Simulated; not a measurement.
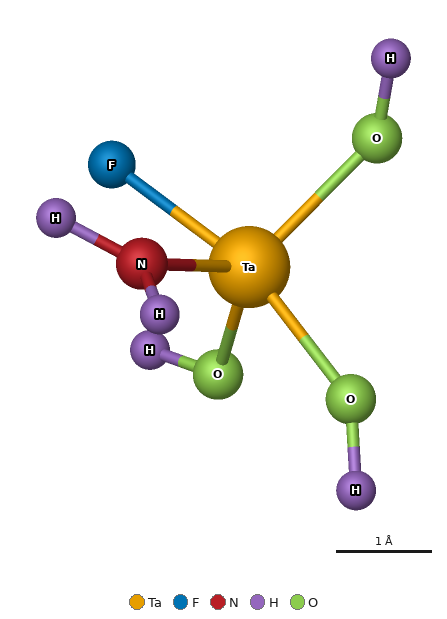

The input geometry (ball-and-stick view, seen at an oblique angle). Sticks mark near contacts. Bond lengths as drawn: F–Ta 1.94 Å, H–N 1.02 Å, H–O 0.97 Å, N–Ta 2.00 Å and O–Ta 1.91 to 1.95 Å.

# Run report: TaNH$_{5}$O$_{3}$F, molecular dynamics (part 1 of 3)

TaNH$_{5}$O$_{3}$F, computed with RKS PBE/def2-SVP.

It belongs to a series of runs on one base structure; here: dynamics from the start.

Input
```yaml
crystal:
  periodic: [false, false, false]
  atoms:
    - { symbol: Ta, position_ang: [-0.413342, 0.091454, 0.122643] }
    - { symbol: F, position_ang: [0.993789, 1.414117, 0.267271] }
    - { symbol: "N", position_ang: [0.505065, -0.672081, 1.723668] }
    - { symbol: H, position_ang: [0.160744, -1.461032, 2.278055] }
    - { symbol: H, position_ang: [1.333302, -0.24707, 2.152587] }
    - { symbol: O, position_ang: [0.129251, -0.57985, -1.58853] }
    - { symbol: H, position_ang: [0.901795, -1.09313, -1.880136] }
    - { symbol: O, position_ang: [-1.61337, 1.627879, 0.151732] }
    - { symbol: H, position_ang: [-1.217296, 2.515141, 0.23201] }
    - { symbol: O, position_ang: [-1.910312, -1.060635, 0.431412] }
    - { symbol: H, position_ang: [-2.736126, -1.146492, 0.931587] }
basis:
  gaussian: { orbitals: def2-SVP }
hamiltonian:
  xc: pbe
md:
  timestep: 0.5
  n_steps: 250
  ensemble: nvt_nose_hoover
  temperature: 200.0
  initial_velocities: maxwell_boltzmann
  seed: 911075
  nose_hoover: { tau: 20.0, chain_length: 3 }
```

Hardware: 4 threads of Intel Xeon (Sapphire Rapids), 16 GiB of memory available, shared host.

Run as:
```bash
dft run input.yaml --threads 4 --pin off --max-ram 5120MiB --backend cpu --events-out ev --progress --plain --runs-dir out
```

Log
```
Engine: dft, x86_64-unknown-linux-gnu
Functional definition: PBE
  parameter kappa = 0.804
  parameter beta = 0.06672455060314922
  exchange = pbe_x(kappa = kappa, mu = beta*pi^2/3)
  correlation = pbe_c(beta = beta)
1343 factors; their error is unknown
mean field evaluation 1: about -11945.2506 eV, gradient 1.2e2 eV
mean field evaluation 2: about -11739.6681 eV, gradient 3.1e2 eV
mean field evaluation 4: about -11969.0950 eV, gradient 2.9e1 eV
mean field evaluation 8: about -11970.6158 eV, gradient 6.2e-1 eV
mean field evaluation 16: about -11970.5577 eV, gradient 1.4e-3 eV
mean field -11970.55766122 eV, -439.9098801144 hartree, gradient 8.2e-6 eV, S^2 0.000000; 0 other end points of the search recorded, 0 dependent functions left out
the calculation of the forces begins
reference -11970.55772920 eV, -439.9098826125 hartree; 29, 29 occupied and 98, 98 virtual orbitals, 1343 factors
md step     0: t =     0.00 fs  T =   200.0 K  F+E_penalty+E_count = -11970.55766122 eV  E_kin = 0.232668 eV  conserved = -11970.32499322 eV  (33 SCF iters)
these checks for a lower state are left out or cut short: starts, cluster_reference, orbital_swaps, neighbouring_geometries, increment
1343 factors; their error is unknown
mean field -11970.54797809 eV, -439.9095242659 hartree, gradient 1.1e-5 eV, S^2 0.000000; 0 other end points of the search recorded, 0 dependent functions left out
the calculation of the forces begins
reference -11970.54804611 eV, -439.9095267655 hartree; 29, 29 occupied and 98, 98 virtual orbitals, 1343 factors
md step     1: t =     0.50 fs  T =   192.0 K  F+E_penalty+E_count = -11970.54797809 eV  E_kin = 0.223357 eV  conserved = -11970.32462220 eV  (34 SCF iters)
[... from here on the SCF iterations and repeated set-up lines of each step are left out, up to the last step ...]
md step     2: t =     1.00 fs  T =   171.4 K  F+E_penalty+E_count = -11970.52317321 eV  E_kin = 0.199344 eV  conserved = -11970.32384450 eV  (33 SCF iters)
md step     3: t =     1.50 fs  T =   147.9 K  F+E_penalty+E_count = -11970.49505545 eV  E_kin = 0.172085 eV  conserved = -11970.32303074 eV  (33 SCF iters)
md step     4: t =     2.00 fs  T =   132.1 K  F+E_penalty+E_count = -11970.47609959 eV  E_kin = 0.153693 eV  conserved = -11970.32255852 eV  (33 SCF iters)
md step     5: t =     2.50 fs  T =   130.0 K  F+E_penalty+E_count = -11970.47360198 eV  E_kin = 0.151275 eV  conserved = -11970.32262831 eV  (33 SCF iters)
md step     6: t =     3.00 fs  T =   140.9 K  F+E_penalty+E_count = -11970.48656375 eV  E_kin = 0.163924 eV  conserved = -11970.32316450 eV  (33 SCF iters)
md step     7: t =     3.50 fs  T =   157.9 K  F+E_penalty+E_count = -11970.50676253 eV  E_kin = 0.183708 eV  conserved = -11970.32389047 eV  (33 SCF iters)
md step     8: t =     4.00 fs  T =   171.6 K  F+E_penalty+E_count = -11970.52294801 eV  E_kin = 0.199680 eV  conserved = -11970.32449931 eV  (33 SCF iters)
md step     9: t =     4.50 fs  T =   174.1 K  F+E_penalty+E_count = -11970.52566879 eV  E_kin = 0.202587 eV  conserved = -11970.32476732 eV  (32 SCF iters)
md step    10: t =     5.00 fs  T =   162.0 K  F+E_penalty+E_count = -11970.51091095 eV  E_kin = 0.188494 eV  conserved = -11970.32457906 eV  (31 SCF iters)
md step    11: t =     5.50 fs  T =   138.1 K  F+E_penalty+E_count = -11970.48194741 eV  E_kin = 0.160631 eV  conserved = -11970.32395006 eV  (32 SCF iters)
md step    12: t =     6.00 fs  T =   110.8 K  F+E_penalty+E_count = -11970.44890284 eV  E_kin = 0.128883 eV  conserved = -11970.32310173 eV  (32 SCF iters)
md step    13: t =     6.50 fs  T =    91.2 K  F+E_penalty+E_count = -11970.42506172 eV  E_kin = 0.106108 eV  conserved = -11970.32246764 eV  (33 SCF iters)
md step    14: t =     7.00 fs  T =    87.4 K  F+E_penalty+E_count = -11970.42016601 eV  E_kin = 0.101673 eV  conserved = -11970.32246327 eV  (32 SCF iters)
md step    15: t =     7.50 fs  T =    99.4 K  F+E_penalty+E_count = -11970.43424666 eV  E_kin = 0.115638 eV  conserved = -11970.32313620 eV  (32 SCF iters)
md step    16: t =     8.00 fs  T =   118.7 K  F+E_penalty+E_count = -11970.45695522 eV  E_kin = 0.138133 eV  conserved = -11970.32408738 eV  (33 SCF iters)
md step    17: t =     8.50 fs  T =   133.2 K  F+E_penalty+E_count = -11970.47348678 eV  E_kin = 0.154910 eV  conserved = -11970.32477510 eV  (33 SCF iters)
md step    18: t =     9.00 fs  T =   133.4 K  F+E_penalty+E_count = -11970.47279498 eV  E_kin = 0.155190 eV  conserved = -11970.32486732 eV  (33 SCF iters)
md step    19: t =     9.50 fs  T =   117.6 K  F+E_penalty+E_count = -11970.45288649 eV  E_kin = 0.136861 eV  conserved = -11970.32436298 eV  (33 SCF iters)
md step    20: t =    10.00 fs  T =    91.8 K  F+E_penalty+E_count = -11970.42107259 eV  E_kin = 0.106849 eV  conserved = -11970.32353009 eV  (32 SCF iters)
md step    21: t =    10.50 fs  T =    66.4 K  F+E_penalty+E_count = -11970.38993524 eV  E_kin = 0.077276 eV  conserved = -11970.32276731 eV  (33 SCF iters)
md step    22: t =    11.00 fs  T =    51.2 K  F+E_penalty+E_count = -11970.37118200 eV  E_kin = 0.059530 eV  conserved = -11970.32241906 eV  (33 SCF iters)
md step    23: t =    11.50 fs  T =    50.8 K  F+E_penalty+E_count = -11970.37029331 eV  E_kin = 0.059091 eV  conserved = -11970.32260434 eV  (33 SCF iters)
md step    24: t =    12.00 fs  T =    63.2 K  F+E_penalty+E_count = -11970.38455388 eV  E_kin = 0.073558 eV  conserved = -11970.32317928 eV  (32 SCF iters)
md step    25: t =    12.50 fs  T =    81.2 K  F+E_penalty+E_count = -11970.40507423 eV  E_kin = 0.094470 eV  conserved = -11970.32386160 eV  (33 SCF iters)
md step    26: t =    13.00 fs  T =    95.7 K  F+E_penalty+E_count = -11970.42106468 eV  E_kin = 0.111338 eV  conserved = -11970.32438913 eV  (32 SCF iters)
md step    27: t =    13.50 fs  T =    99.5 K  F+E_penalty+E_count = -11970.42403084 eV  E_kin = 0.115748 eV  conserved = -11970.32458586 eV  (33 SCF iters)
md step    28: t =    14.00 fs  T =    89.7 K  F+E_penalty+E_count = -11970.41075137 eV  E_kin = 0.104379 eV  conserved = -11970.32435139 eV  (33 SCF iters)
md step    29: t =    14.50 fs  T =    69.4 K  F+E_penalty+E_count = -11970.38493114 eV  E_kin = 0.080704 eV  conserved = -11970.32369149 eV  (33 SCF iters)
md step    30: t =    15.00 fs  T =    47.1 K  F+E_penalty+E_count = -11970.35695178 eV  E_kin = 0.054744 eV  conserved = -11970.32282380 eV  (33 SCF iters)
md step    31: t =    15.50 fs  T =    34.0 K  F+E_penalty+E_count = -11970.34028144 eV  E_kin = 0.039545 eV  conserved = -11970.32220377 eV  (33 SCF iters)
md step    32: t =    16.00 fs  T =    38.2 K  F+E_penalty+E_count = -11970.34446914 eV  E_kin = 0.044475 eV  conserved = -11970.32227008 eV  (32 SCF iters)
md step    33: t =    16.50 fs  T =    59.3 K  F+E_penalty+E_count = -11970.36858682 eV  E_kin = 0.068968 eV  conserved = -11970.32304688 eV  (33 SCF iters)
md step    34: t =    17.00 fs  T =    87.6 K  F+E_penalty+E_count = -11970.40076928 eV  E_kin = 0.101946 eV  conserved = -11970.32406524 eV  (33 SCF iters)
md step    35: t =    17.50 fs  T =   110.1 K  F+E_penalty+E_count = -11970.42503528 eV  E_kin = 0.128068 eV  conserved = -11970.32472671 eV  (33 SCF iters)
md step    36: t =    18.00 fs  T =   117.2 K  F+E_penalty+E_count = -11970.43035208 eV  E_kin = 0.136369 eV  conserved = -11970.32470259 eV  (33 SCF iters)
md step    37: t =    18.50 fs  T =   108.0 K  F+E_penalty+E_count = -11970.41601558 eV  E_kin = 0.125666 eV  conserved = -11970.32405313 eV  (33 SCF iters)
md step    38: t =    19.00 fs  T =    89.7 K  F+E_penalty+E_count = -11970.39115067 eV  E_kin = 0.104391 eV  conserved = -11970.32312586 eV  (33 SCF iters)
md step    39: t =    19.50 fs  T =    73.8 K  F+E_penalty+E_count = -11970.36958294 eV  E_kin = 0.085820 eV  conserved = -11970.32236761 eV  (33 SCF iters)
md step    40: t =    20.00 fs  T =    70.0 K  F+E_penalty+E_count = -11970.36296444 eV  E_kin = 0.081465 eV  conserved = -11970.32210678 eV  (32 SCF iters)
md step    41: t =    20.50 fs  T =    82.4 K  F+E_penalty+E_count = -11970.37554387 eV  E_kin = 0.095904 eV  conserved = -11970.32239811 eV  (33 SCF iters)
md step    42: t =    21.00 fs  T =   107.8 K  F+E_penalty+E_count = -11970.40300815 eV  E_kin = 0.125427 eV  conserved = -11970.32303930 eV  (33 SCF iters)
md step    43: t =    21.50 fs  T =   138.0 K  F+E_penalty+E_count = -11970.43529627 eV  E_kin = 0.160490 eV  conserved = -11970.32373741 eV  (33 SCF iters)
md step    44: t =    22.00 fs  T =   163.3 K  F+E_penalty+E_count = -11970.46107190 eV  E_kin = 0.189937 eV  conserved = -11970.32425872 eV  (33 SCF iters)
md step    45: t =    22.50 fs  T =   176.1 K  F+E_penalty+E_count = -11970.47161054 eV  E_kin = 0.204893 eV  conserved = -11970.32444972 eV  (33 SCF iters)
md step    46: t =    23.00 fs  T =   173.4 K  F+E_penalty+E_count = -11970.46355435 eV  E_kin = 0.201692 eV  conserved = -11970.32419261 eV  (33 SCF iters)
md step    47: t =    23.50 fs  T =   158.1 K  F+E_penalty+E_count = -11970.44087984 eV  E_kin = 0.183972 eV  conserved = -11970.32345202 eV  (33 SCF iters)
md step    48: t =    24.00 fs  T =   140.1 K  F+E_penalty+E_count = -11970.41521019 eV  E_kin = 0.162966 eV  conserved = -11970.32245288 eV  (33 SCF iters)
md step    49: t =    24.50 fs  T =   132.1 K  F+E_penalty+E_count = -11970.40199393 eV  E_kin = 0.153685 eV  conserved = -11970.32175503 eV  (33 SCF iters)
md step    50: t =    25.00 fs  T =   143.2 K  F+E_penalty+E_count = -11970.41189016 eV  E_kin = 0.166596 eV  conserved = -11970.32190935 eV  (33 SCF iters)
md step    51: t =    25.50 fs  T =   171.7 K  F+E_penalty+E_count = -11970.44258281 eV  E_kin = 0.199784 eV  conserved = -11970.32290115 eV  (33 SCF iters)
md step    52: t =    26.00 fs  T =   205.3 K  F+E_penalty+E_count = -11970.47888932 eV  E_kin = 0.238885 eV  conserved = -11970.32408360 eV  (33 SCF iters)
md step    53: t =    26.50 fs  T =   228.5 K  F+E_penalty+E_count = -11970.50219704 eV  E_kin = 0.265854 eV  conserved = -11970.32472776 eV  (33 SCF iters)
md step    54: t =    27.00 fs  T =   231.8 K  F+E_penalty+E_count = -11970.50155860 eV  E_kin = 0.269666 eV  conserved = -11970.32453494 eV  (33 SCF iters)
md step    55: t =    27.50 fs  T =   216.2 K  F+E_penalty+E_count = -11970.47875523 eV  E_kin = 0.251549 eV  conserved = -11970.32369755 eV  (33 SCF iters)
md step    56: t =    28.00 fs  T =   191.6 K  F+E_penalty+E_count = -11970.44581428 eV  E_kin = 0.222891 eV  conserved = -11970.32268202 eV  (33 SCF iters)
md step    57: t =    28.50 fs  T =   170.6 K  F+E_penalty+E_count = -11970.41798450 eV  E_kin = 0.198511 eV  conserved = -11970.32196447 eV  (32 SCF iters)
md step    58: t =    29.00 fs  T =   162.8 K  F+E_penalty+E_count = -11970.40630590 eV  E_kin = 0.189373 eV  conserved = -11970.32181419 eV  (33 SCF iters)
md step    59: t =    29.50 fs  T =   170.4 K  F+E_penalty+E_count = -11970.41324666 eV  E_kin = 0.198211 eV  conserved = -11970.32219864 eV  (33 SCF iters)
md step    60: t =    30.00 fs  T =   188.8 K  F+E_penalty+E_count = -11970.43294291 eV  E_kin = 0.219581 eV  conserved = -11970.32286816 eV  (33 SCF iters)
md step    61: t =    30.50 fs  T =   209.1 K  F+E_penalty+E_count = -11970.45486470 eV  E_kin = 0.243281 eV  conserved = -11970.32354592 eV  (33 SCF iters)
md step    62: t =    31.00 fs  T =   222.3 K  F+E_penalty+E_count = -11970.46817130 eV  E_kin = 0.258584 eV  conserved = -11970.32404209 eV  (33 SCF iters)
md step    63: t =    31.50 fs  T =   221.4 K  F+E_penalty+E_count = -11970.46498609 eV  E_kin = 0.257608 eV  conserved = -11970.32421803 eV  (33 SCF iters)
md step    64: t =    32.00 fs  T =   204.5 K  F+E_penalty+E_count = -11970.44286334 eV  E_kin = 0.237914 eV  conserved = -11970.32392310 eV  (33 SCF iters)
md step    65: t =    32.50 fs  T =   176.0 K  F+E_penalty+E_count = -11970.40706079 eV  E_kin = 0.204739 eV  conserved = -11970.32309421 eV  (33 SCF iters)
md step    66: t =    33.00 fs  T =   147.2 K  F+E_penalty+E_count = -11970.37099628 eV  E_kin = 0.171224 eV  conserved = -11970.32201891 eV  (33 SCF iters)
md step    67: t =    33.50 fs  T =   131.9 K  F+E_penalty+E_count = -11970.35133733 eV  E_kin = 0.153453 eV  conserved = -11970.32139007 eV  (32 SCF iters)
md step    68: t =    34.00 fs  T =   138.0 K  F+E_penalty+E_count = -11970.35755769 eV  E_kin = 0.160504 eV  conserved = -11970.32178029 eV  (32 SCF iters)
md step    69: t =    34.50 fs  T =   160.6 K  F+E_penalty+E_count = -11970.38369933 eV  E_kin = 0.186788 eV  conserved = -11970.32298785 eV  (32 SCF iters)
md step    70: t =    35.00 fs  T =   184.6 K  F+E_penalty+E_count = -11970.41134176 eV  E_kin = 0.214796 eV  conserved = -11970.32416181 eV  (32 SCF iters)
md step    71: t =    35.50 fs  T =   194.9 K  F+E_penalty+E_count = -11970.42205407 eV  E_kin = 0.226737 eV  conserved = -11970.32457653 eV  (32 SCF iters)
md step    72: t =    36.00 fs  T =   185.0 K  F+E_penalty+E_count = -11970.40849353 eV  E_kin = 0.215232 eV  conserved = -11970.32411066 eV  (31 SCF iters)
md step    73: t =    36.50 fs  T =   159.8 K  F+E_penalty+E_count = -11970.37680223 eV  E_kin = 0.185925 eV  conserved = -11970.32313497 eV  (31 SCF iters)
md step    74: t =    37.00 fs  T =   131.2 K  F+E_penalty+E_count = -11970.34133380 eV  E_kin = 0.152600 eV  conserved = -11970.32217798 eV  (32 SCF iters)
md step    75: t =    37.50 fs  T =   111.2 K  F+E_penalty+E_count = -11970.31657966 eV  E_kin = 0.129382 eV  conserved = -11970.32165423 eV  (32 SCF iters)
md step    76: t =    38.00 fs  T =   106.9 K  F+E_penalty+E_count = -11970.31064311 eV  E_kin = 0.124340 eV  conserved = -11970.32170792 eV  (31 SCF iters)
md step    77: t =    38.50 fs  T =   117.8 K  F+E_penalty+E_count = -11970.32281260 eV  E_kin = 0.137038 eV  conserved = -11970.32220037 eV  (32 SCF iters)
md step    78: t =    39.00 fs  T =   137.7 K  F+E_penalty+E_count = -11970.34547077 eV  E_kin = 0.160239 eV  conserved = -11970.32285781 eV  (32 SCF iters)
md step    79: t =    39.50 fs  T =   158.0 K  F+E_penalty+E_count = -11970.36820452 eV  E_kin = 0.183790 eV  conserved = -11970.32345669 eV  (32 SCF iters)
md step    80: t =    40.00 fs  T =   170.4 K  F+E_penalty+E_count = -11970.38144477 eV  E_kin = 0.198203 eV  conserved = -11970.32386503 eV  (33 SCF iters)
md step    81: t =    40.50 fs  T =   169.5 K  F+E_penalty+E_count = -11970.37890106 eV  E_kin = 0.197215 eV  conserved = -11970.32394290 eV  (31 SCF iters)
md step    82: t =    41.00 fs  T =   154.9 K  F+E_penalty+E_count = -11970.35994947 eV  E_kin = 0.180258 eV  conserved = -11970.32350812 eV  (32 SCF iters)
md step    83: t =    41.50 fs  T =   133.1 K  F+E_penalty+E_count = -11970.33217381 eV  E_kin = 0.154845 eV  conserved = -11970.32254550 eV  (33 SCF iters)
md step    84: t =    42.00 fs  T =   116.8 K  F+E_penalty+E_count = -11970.31092029 eV  E_kin = 0.135863 eV  conserved = -11970.32152238 eV  (33 SCF iters)
md step    85: t =    42.50 fs  T =   118.8 K  F+E_penalty+E_count = -11970.31181434 eV  E_kin = 0.138251 eV  conserved = -11970.32125031 eV  (32 SCF iters)
md step    86: t =    43.00 fs  T =   142.6 K  F+E_penalty+E_count = -11970.33885208 eV  E_kin = 0.165844 eV  conserved = -11970.32209857 eV  (32 SCF iters)
md step    87: t =    43.50 fs  T =   177.6 K  F+E_penalty+E_count = -11970.37918807 eV  E_kin = 0.206552 eV  conserved = -11970.32347806 eV  (32 SCF iters)
md step    88: t =    44.00 fs  T =   206.4 K  F+E_penalty+E_count = -11970.41161259 eV  E_kin = 0.240150 eV  conserved = -11970.32440003 eV  (31 SCF iters)
md step    89: t =    44.50 fs  T =   216.6 K  F+E_penalty+E_count = -11970.42113134 eV  E_kin = 0.251977 eV  conserved = -11970.32435626 eV  (32 SCF iters)
md step    90: t =    45.00 fs  T =   207.1 K  F+E_penalty+E_count = -11970.40709651 eV  E_kin = 0.240974 eV  conserved = -11970.32353622 eV  (32 SCF iters)
md step    91: t =    45.50 fs  T =   187.3 K  F+E_penalty+E_count = -11970.38099993 eV  E_kin = 0.217945 eV  conserved = -11970.32248765 eV  (32 SCF iters)
md step    92: t =    46.00 fs  T =   170.1 K  F+E_penalty+E_count = -11970.35838087 eV  E_kin = 0.197896 eV  conserved = -11970.32173631 eV  (32 SCF iters)
md step    93: t =    46.50 fs  T =   165.1 K  F+E_penalty+E_count = -11970.35065856 eV  E_kin = 0.192070 eV  conserved = -11970.32155723 eV  (33 SCF iters)
md step    94: t =    47.00 fs  T =   174.9 K  F+E_penalty+E_count = -11970.36067139 eV  E_kin = 0.203501 eV  conserved = -11970.32189852 eV  (33 SCF iters)
md step    95: t =    47.50 fs  T =   195.4 K  F+E_penalty+E_count = -11970.38319438 eV  E_kin = 0.227357 eV  conserved = -11970.32248993 eV  (33 SCF iters)
md step    96: t =    48.00 fs  T =   218.8 K  F+E_penalty+E_count = -11970.40886333 eV  E_kin = 0.254577 eV  conserved = -11970.32307255 eV  (33 SCF iters)
md step    97: t =    48.50 fs  T =   237.1 K  F+E_penalty+E_count = -11970.42821947 eV  E_kin = 0.275772 eV  conserved = -11970.32352538 eV  (33 SCF iters)
md step    98: t =    49.00 fs  T =   243.8 K  F+E_penalty+E_count = -11970.43397063 eV  E_kin = 0.283600 eV  conserved = -11970.32377908 eV  (32 SCF iters)
md step    99: t =    49.50 fs  T =   235.9 K  F+E_penalty+E_count = -11970.42248660 eV  E_kin = 0.274452 eV  conserved = -11970.32367329 eV  (32 SCF iters)
md step   100: t =    50.00 fs  T =   215.7 K  F+E_penalty+E_count = -11970.39630419 eV  E_kin = 0.250950 eV  conserved = -11970.32301664 eV  (33 SCF iters)
md step   101: t =    50.50 fs  T =   192.6 K  F+E_penalty+E_count = -11970.36649050 eV  E_kin = 0.224005 eV  conserved = -11970.32193903 eV  (32 SCF iters)
md step   102: t =    51.00 fs  T =   180.4 K  F+E_penalty+E_count = -11970.34991512 eV  E_kin = 0.209859 eV  conserved = -11970.32113983 eV  (33 SCF iters)
md step   103: t =    51.50 fs  T =   189.0 K  F+E_penalty+E_count = -11970.35858545 eV  E_kin = 0.219893 eV  conserved = -11970.32140174 eV  (33 SCF iters)
md step   104: t =    52.00 fs  T =   215.1 K  F+E_penalty+E_count = -11970.38844846 eV  E_kin = 0.250273 eV  conserved = -11970.32266330 eV  (32 SCF iters)
```

The PBE/def2-SVP dynamics run behind this (11 atoms in its input) took 7.5 min (wall time) on 4 threads of Intel Xeon Platinum 8488C (Sapphire Rapids). The machine was shared, so the time is rough. The program was a development build.
